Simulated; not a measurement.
Ti22Cu2O48: several calculations on one system

### Relaxation

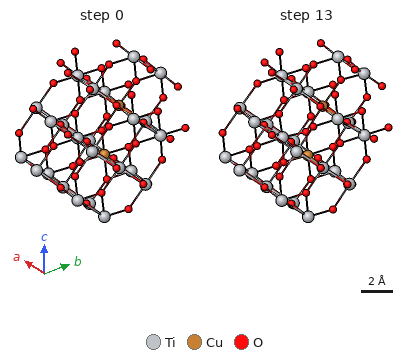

The structure of a defect cell of composition Ti$_{22}$Cu$_{2}$O$_{48}$ before (left) and after (right) a relaxation, at one scale.

The picture is a ball-and-stick view of the atoms within 5.8 Å of the atom that moves most (axes of the cell of the calculation, reduced to other axes), seen from a free direction. Lengths and directions refer to the drawn axes.

Computed with DFT, PBEsol, PAW, plane waves. Set-up: plane-wave cutoff 420 eV; k-point mesh 1 × 1 × 1; mesh shifted by (0.25, 0.25, 0.25); collinear spin; atoms relaxed in a fixed cell; force threshold 0.03 eV/Å; at most 80 steps.

> What changed between the two?

The energy falls by 0.680 eV per cell of the calculation in 13 geometry steps. The largest force component goes from 1.1 to 0.026 eV/Å. The largest move is that of an O atom, 0.11 Å along [−3 −2 −2]. Largest moves by element: O 0.11 Å, Ti 0.11 Å, Cu 0.07 Å. The cell doesn't change. Some distances before and after: Cu–O 1.965 → 2.107 Å, O–Ti 2.015 → 1.897 Å, O–Ti 1.943 → 2.057 Å, O–Ti 1.876 → 1.987 Å. Among the angles between lasting bonds that change: Ti–O–Cu 129.8° → 123.9°, Ti–O–Ti 127.8° → 132.5°, Ti–O–Ti 98.2° → 102.4°. The program noted that the starting moments weren't kept.

### Relaxation

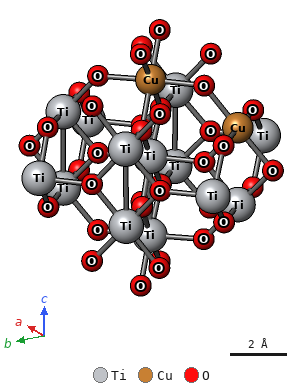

A defect cell of composition Ti$_{22}$Cu$_{2}$O$_{48}$, before the relaxation. Style: ball-and-stick. Shown: the atoms within 5.0 Å of the atom that moves most (axes of the cell of the calculation), from a free direction.

Computed with DFT, PBEsol, PAW, plane waves.

(plane-wave cutoff 420 eV; k-point mesh 1 × 1 × 1; mesh shifted by (0.25, 0.25, 0.25); collinear spin; atoms relaxed in a fixed cell; force threshold 0.03 eV/Å; at most 80 steps)

```
CELL_PARAMETERS angstrom
9.18283 0.00000 0.00000
0.00000 9.18283 0.00000
0.00000 0.00000 8.81661
ATOMIC_POSITIONS crystal
Ti 0.99966 0.99937 0.99958
Ti 0.00133 0.99904 0.33220
Ti 0.00375 0.00172 0.66333
Ti 0.99862 0.50243 0.99935
Ti 0.00002 0.49560 0.33493
Ti 0.00368 0.50255 0.66660
Ti 0.50040 0.99838 0.00284
Ti 0.50206 0.00116 0.33308
Ti 0.50108 0.99869 0.66787
Ti 0.50318 0.50129 0.00473
Ti 0.50494 0.50194 0.66394
Ti 0.25051 0.25110 0.49934
Ti 0.25100 0.25008 0.83329
Ti 0.25025 0.75206 0.16562
Ti 0.25089 0.75102 0.49817
Ti 0.24777 0.75037 0.83342
Ti 0.74837 0.25128 0.16321
Ti 0.74808 0.25037 0.49924
Ti 0.74994 0.25496 0.83436
Ti 0.74850 0.75246 0.16222
Ti 0.75104 0.74962 0.49858
Ti 0.74905 0.75201 0.83281
Cu 0.49965 0.50074 0.33665
Cu 0.24983 0.25139 0.16616
O 0.15118 0.14978 0.99489
O 0.15220 0.15394 0.33367
O 0.15589 0.15073 0.66458
O 0.15379 0.65103 0.99923
O 0.15193 0.65222 0.33119
O 0.15518 0.65438 0.66562
O 0.64663 0.15237 0.00142
O 0.65016 0.14876 0.33463
O 0.65210 0.15271 0.66952
O 0.65354 0.64998 0.99737
O 0.65156 0.65128 0.33111
O 0.65021 0.65261 0.66573
O 0.34897 0.34523 0.00258
O 0.34685 0.34782 0.33352
O 0.35015 0.34771 0.66901
O 0.34629 0.84820 0.99985
O 0.34709 0.84597 0.33631
O 0.34818 0.84692 0.66785
O 0.84878 0.34683 0.99601
O 0.84798 0.34602 0.33621
O 0.84909 0.34740 0.66558
O 0.84917 0.84717 0.00007
O 0.84610 0.84842 0.33094
O 0.84671 0.84903 0.66372
O 0.09527 0.40094 0.16778
O 0.09916 0.40404 0.49982
O 0.09553 0.39870 0.83514
O 0.09788 0.90165 0.17311
O 0.09863 0.90032 0.49692
O 0.09705 0.90189 0.83475
O 0.59693 0.40196 0.16319
O 0.59861 0.40558 0.50111
O 0.59867 0.40044 0.83257
O 0.60081 0.90412 0.17134
O 0.59932 0.90065 0.50256
O 0.59745 0.90329 0.82903
O 0.40128 0.09815 0.16349
O 0.40153 0.09951 0.50086
O 0.40114 0.10047 0.83125
O 0.40244 0.59558 0.16645
O 0.40332 0.59899 0.49693
O 0.40500 0.59235 0.83583
O 0.90543 0.09828 0.16614
O 0.90411 0.09599 0.50560
O 0.89973 0.09683 0.83169
O 0.90328 0.59494 0.16471
O 0.90112 0.60134 0.50082
O 0.90418 0.59544 0.82990
```

What does the optimiser find from here?

Over 13 accepted moves (17 points after the start) the energy falls by 0.680 eV per cell of the calculation. Largest force component: 1.1 eV/Å at the start, 0.026 eV/Å at the end. The line search rejected the trial steps at points 10, 12, 14, 16 of the run. The largest move is that of Ti10, 0.11 Å roughly along [−3 −2 1]. Largest moves by element: Ti 0.11 Å, O 0.11 Å, Cu 0.07 Å. The cell stays as it was. Among the contacts that change: Cu23–O35 1.965 → 2.097 Å, Ti10–O37 2.015 → 1.893 Å, Ti10–O34 1.943 → 2.064 Å, Ti20–O35 1.968 → 1.865 Å. Among the angles between lasting bonds that change: Ti17–O31–Ti19 95.4° → 98.9°, Ti10–O37–Ti13 130.6° → 134.0°, O55–Cu23–O64 79.5° → 82.1°. The program noted that the starting moments weren't kept. The run took 19 s on 1 × NVIDIA GB200 with 8 threads of Arm Neoverse-V2, peak memory 1.9 GiB.

After the run, drawn alike:

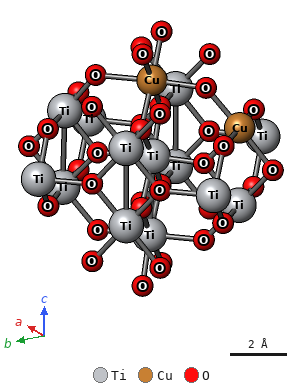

### Defect

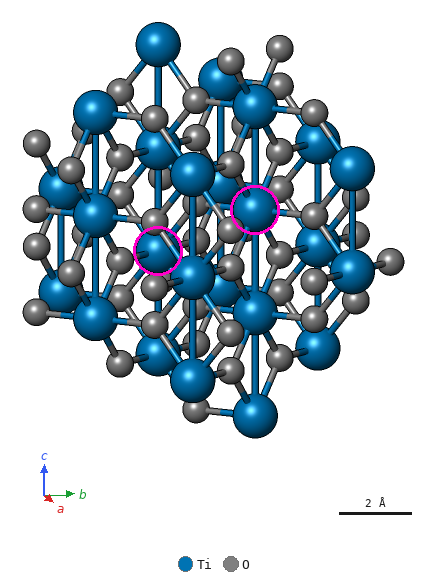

Perfect TiO₂. A ball-and-stick model of the atoms within 5.6 Å of one point, seen slightly off an axis.

The calculation used DFT, PBEsol, PAW, plane waves. Settings: plane-wave cutoff 420 eV; k-point mesh 1 × 1 × 1; mesh shifted by (0.25, 0.25, 0.25); no spin polarisation. Fermi-Dirac smearing of 0.01 eV. The axes drawn are those of the host's conventional cell.

Two titanium atoms are replaced by copper, the two sites 3.6 Å apart at the ringed places, in charge state 0. The supercell has 72 sites, and the atoms are relaxed at the host's cell.

> Predict the relaxed surroundings of the defect.

One site: in the host the Ti atom has 6 O at 1.94 to 1.98 Å; the Cu atom ends with 6 O at 1.89 to 2.08 Å. The other site: in the host the Ti atom has 6 O at 1.94 to 1.98 Å; the Cu atom ends with 6 O at 1.88 to 1.99 Å. Of the host's atoms, a titanium atom moves furthest from its site, by 0.10 Å.

The relaxed defect, seen from the same direction:

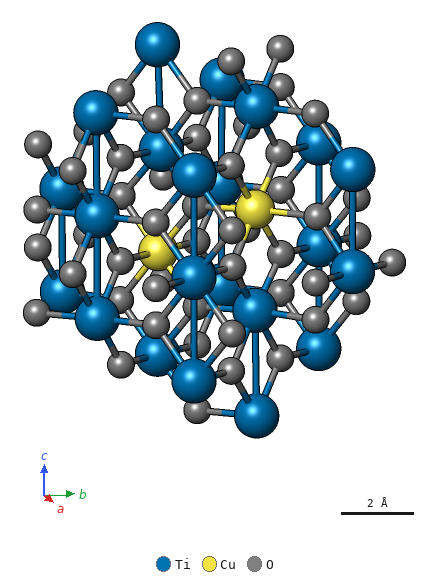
